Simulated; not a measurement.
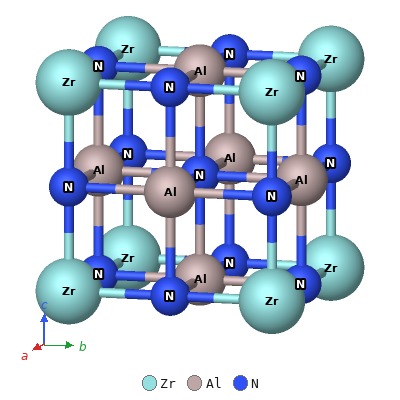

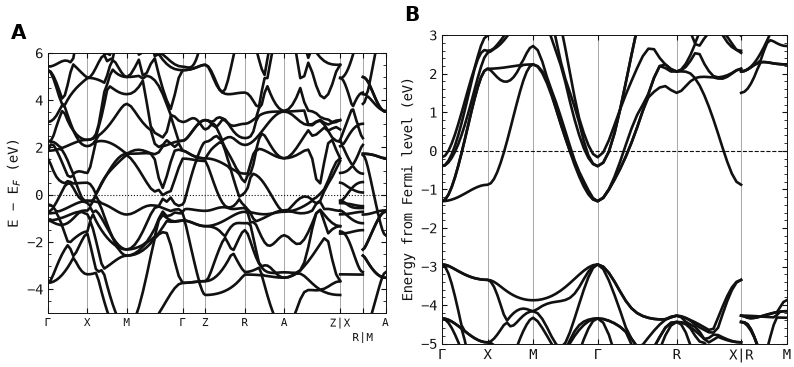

The first picture shows a structure, the second two computed band structures of different materials (energies from the Fermi level, put mid-gap where there is a gap). The structure was calculated with DFT PBE, scalar-relativistic, plane waves, PAW, no spin polarisation.

### Which plot belongs to the structure shown?

B. The structure is ZrAl₃N₄, space group Pm-3m, 8 atoms in the cell, and the calculation gives a metal. The other plot: A is Ge₂Sb₂O, space group P4/mmm, 5 atoms in the cell (PBE, metal).

Time and hardware: of two timed runs behind this (PBE single point), the shorter took 59 s of wall time and the longer 97 s, on one thread of Intel Xeon 6975P-C (Granite Rapids) or Intel Xeon Platinum 8259CL (Skylake/Cascade Lake). Shared hosts; development build.
